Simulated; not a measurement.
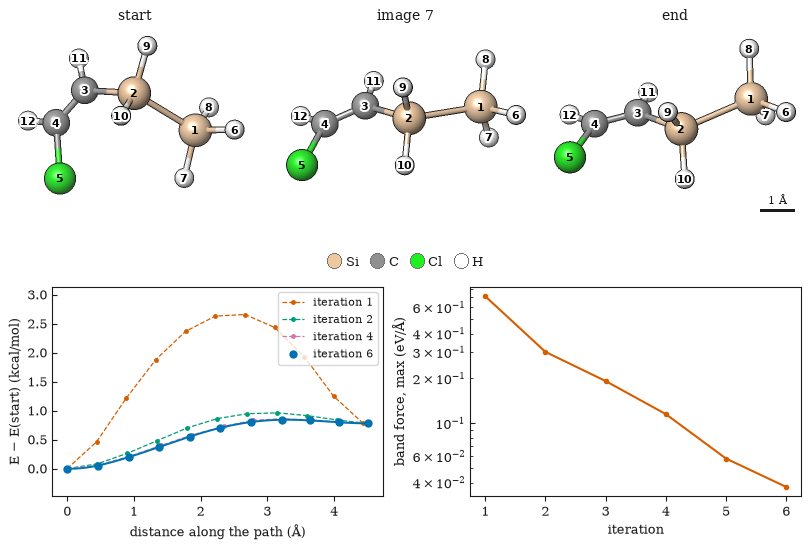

A search for the minimum-energy path of C2H7ClSi2 by the nudged elastic band. Images are numbered from 0 (start) to 10 (end). The plot follows the band through its iterations. Style: ball-and-stick. Shown at a tilt.

The calculation used RKS PBE/6-31G. Settings: 9 movable images; climbing image; force threshold 0.05 eV/Å; iteration limit 30; starting path by image-dependent pair potential.

**Did the band converge, and can the barrier be trusted?**

The run is converged, with reservations. The band converged in 6 iterations. The largest component of the band force went from 0.71 to 0.037 eV/Å. The climbing image converged on the top of the path. Its vibrational analysis gives no imaginary modes over 30i cm⁻¹, so it isn't confirmed as a transition state. So low a barrier is close to what the force threshold can resolve. The first iteration put the highest image at 2.66 kcal/mol. The energy climbs by 0.84 kcal/mol to image 7 and then falls by 0.06 kcal/mol, so the end point sits at +0.78 kcal/mol. Images 7 and 8 are nearly level, so the maximum lies between them.

Wall time of the runs: PBE/6-31G vibrational analysis, 5.8 min; PBE/6-31G path search (12 atoms), 6.7 min. They ran on one thread of Intel Xeon Platinum 8488C (Sapphire Rapids). The times give a sense of scale, and aren't a controlled comparison. The hosts were shared, and the program was a development build.
